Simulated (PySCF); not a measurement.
# Atomic calculation for Ne³⁺

- system: Ne³⁺, configuration 1s2 2s2 2p3, multiplicity 4.
- method: unrestricted HSE06, x2c-TZVPPall plus 1 even-tempered diffuse shell per l, spin-free X2C-1e, Gaussian nucleus (PySCF)

## Input file
```python
from pyscf import gto, scf, dft, mp, cc
import basis_set_exchange as bse
mol = gto.M(atom="Ne 0 0 0", charge=3, spin=3, symmetry="D2h",
            basis=gto.basis.parse(bse.get_basis("x2c-TZVPPall", elements=["Ne"], fmt="nwchem", augment_diffuse=1)),
            nucmod="G")
mf = dft.UKS(mol, xc="HSE06").sfx2c1e()
mf.irrep_nelec = {'Ag': (2, 2), 'B1u': (1, 0), 'B2u': (1, 0), 'B3u': (1, 0)}
mf.kernel()
```

The script is an equivalent of what the driver set up; the driver started from orbitals of its own, so the log can be shorter than this script's would be, and it computed the properties (radii, ⟨L²⟩, response) afterwards. It held the occupations shell by shell, which the script's counts by irreducible representation don't always enforce.

## Output (extracts)
```
damping factor = 0
level_shift factor = 0
DIIS = <class 'pyscf.scf.diis.CDIIS'>
diis_start_cycle = 1
diis_space = 10
diis_damp = 0
SCF conv_tol = 1e-09
SCF conv_tol_grad = None
number electrons alpha = 5  beta = 2
XC functionals = HSE06
    J. Heyd, G. E. Scuseria, and M. Ernzerhof.,  J. Chem. Phys. 118, 8207 (2003)
    J. Heyd, G. E. Scuseria, and M. Ernzerhof.,  J. Chem. Phys. 124, 219906 (2006)
    A. V. Krukau, O. A. Vydrov, A. F. Izmaylov, and G. E. Scuseria.,  J. Chem. Phys. 125, 224106 (2006)
cycle= 1 E= -124.377278016333  delta_E= -0.00157  |g|= 0.00462  |ddm|= 0.0411
cycle= 2 E= -124.377282914346  delta_E= -4.9e-06  |g|= 0.000444  |ddm|= 0.00254
cycle= 3 E= -124.377282962661  delta_E= -4.83e-08  |g|= 5.77e-05  |ddm|= 0.000248
cycle= 4 E= -124.377282963168  delta_E= -5.07e-10  |g|= 6.94e-06  |ddm|= 2.65e-05
converged SCF energy = -124.377282963168  <S^2> = 3.7512096  2S+1 = 4.0006048
```

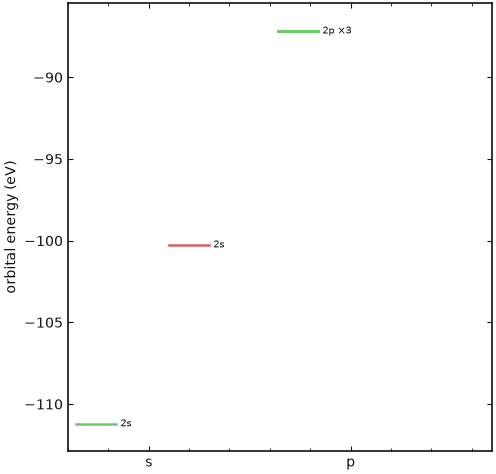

Figure 1. Orbital energies of the mean field, from the top down to −111.2 eV, by angular momentum, α spin at the left of each column and β at the right; ×n counts the orbitals under one label. The highest filled orbital is 2p α at −87.2 eV, the lowest empty one p β at −71.9 eV.

## Summary

```
      quantity                      value
       outcome                  converged
  total energy        −124.377283 hartree
          ⟨S²⟩                      3.751
SCF iterations                          4
      hardware  1 CPU thread, shared host
      CPU time   0.89 s (integrals apart)
```
